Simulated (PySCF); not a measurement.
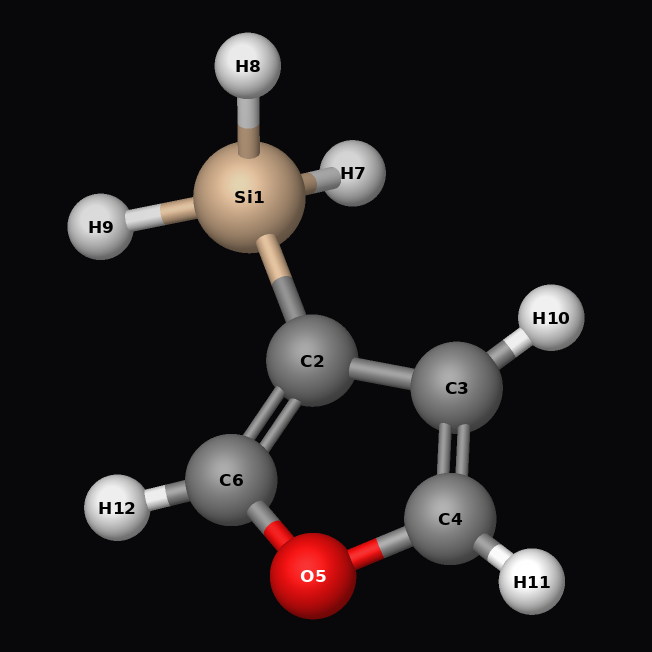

Computed geometry: GFN2-xTB optimisation. No frequency run is at hand to confirm it as a minimum. Properties computed with B3LYP/pcJ-1 indirect spin-spin coupling, non-relativistic, gas phase (PySCF 2.14.0). Isotopes: 13C, 1H, 17O, 29Si.

Give the spin–spin coupling constants of these pairs, with the number of bonds between them: Si1/H7, Si1/H8, Si1/C2, Si1/H9, Si1/C6, Si1/C3, Si1/H10, Si1/C4, Si1/H12, Si1/O5.

```json
{"pair": "Si1, H7", "bonds apart": "1", "J (Hz)": "−215.8"}
{"pair": "Si1, H8", "bonds apart": "1", "J (Hz)": "−215.6"}
{"pair": "Si1, C2", "bonds apart": "1", "J (Hz)": "−73.6"}
{"pair": "Si1, H9", "bonds apart": "1", "J (Hz)": "−211.7"}
{"pair": "Si1, C6", "bonds apart": "2", "J (Hz)": "−11.2"}
{"pair": "Si1, C3", "bonds apart": "2", "J (Hz)": "−5.2"}
{"pair": "Si1, H10", "bonds apart": "3", "J (Hz)": "−3.3"}
{"pair": "Si1, C4", "bonds apart": "3", "J (Hz)": "−6.0"}
{"pair": "Si1, H12", "bonds apart": "3", "J (Hz)": "−2.1"}
{"pair": "Si1, O5", "bonds apart": "3", "J (Hz)": "1.4"}
```

The geometry is semi-empirical. Around Si such bond lengths and angles can be off by a tenth of an ångström or more and by several degrees, and values that hang on the shape move with them.

Run time: the B3LYP/pcJ-1 indirect spin-spin coupling run behind this (12 atoms in its input) took 59 s of wall time on one thread of Arm Neoverse N1, with a peak memory of 0.91 GiB. The host was shared, so the time is rough.
